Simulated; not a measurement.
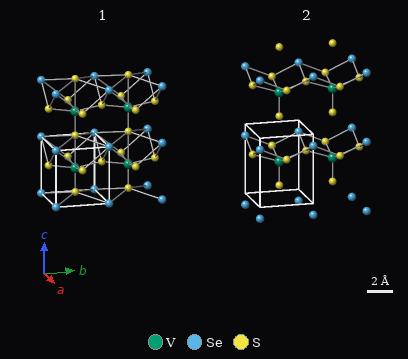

Two geometries of solid VSeS3 (a generated structure, set up in P4mm) (coarse preliminary run), drawn at one scale. One is the start of a relaxation, the other its converged end. The picture is a ball-and-stick view of the cell of the calculation, repeated 1 × 2 × 2 with one cell outlined, seen slightly off an axis.

All numbers below come from DFT PBE, scalar-relativistic, plane waves, PAW. Set-up: plane-wave cutoff 420 eV; k-point mesh 4 × 4 × 4; occupations gaussian; smearing width 0.1 eV; collinear spin; cell and atoms relaxed; force threshold 0.04 eV/Å; at most 70 steps.

### Which geometry has the lower energy?

Structure 2 is the relaxed one. Over 10 accepted moves (12 points after the start) the energy falls by 232 meV per atom. The largest force component goes from 1.1 to 0.033 eV/Å. The pressure goes from 0.62 to 0.05 GPa. The SCF was repeated twice at an unchanged geometry on a basis and grid sized afresh for the cell, which shifted the energy by 4.0 meV per atom at most. The atom that moves furthest relative to the cell is the Se atom (0.98 Å along −c). By element the largest moves are Se 0.98 Å, S 0.45 Å, V 0.02 Å. The drawn cell changes as follows: a = b 4.521 → 4.536 Å (+0.3 %), c 4.812 → 5.877 Å (+22.1 %); the volume changes by +22.9 %. Some distances before and after: S–V 2.766 → 3.844 Å, S–Se 3.243 → 3.826 Å, S–Se 2.923 → 2.483 Å, S–V 2.291 → 2.388 Å. Bonds break, among them: S–V (2.77 → 3.84 Å). Among the angles between lasting bonds that change: S–V–S 161.4° → 143.5°, V–S–V 161.4° → 143.5°, S–V–S 99.3° → 108.2°. The space group stays P4mm (No. 99). The program noted that the starting moments weren't kept. The run may lie on a higher electronic state than the lowest, so the end point isn't shown to be the ground-state structure.

Timing: the PBE cell relaxation behind this (5 atoms in its input) took 5.1 min of wall time on one thread of Arm Neoverse V1, with a peak memory of 0.42 GiB. The command was `dft run input.yaml --threads 1 --pin off --max-ram 2560MiB --backend cpu --events-out ev --progress --plain --runs-dir out`. The host was shared, so the time is rough. The program was a development build.
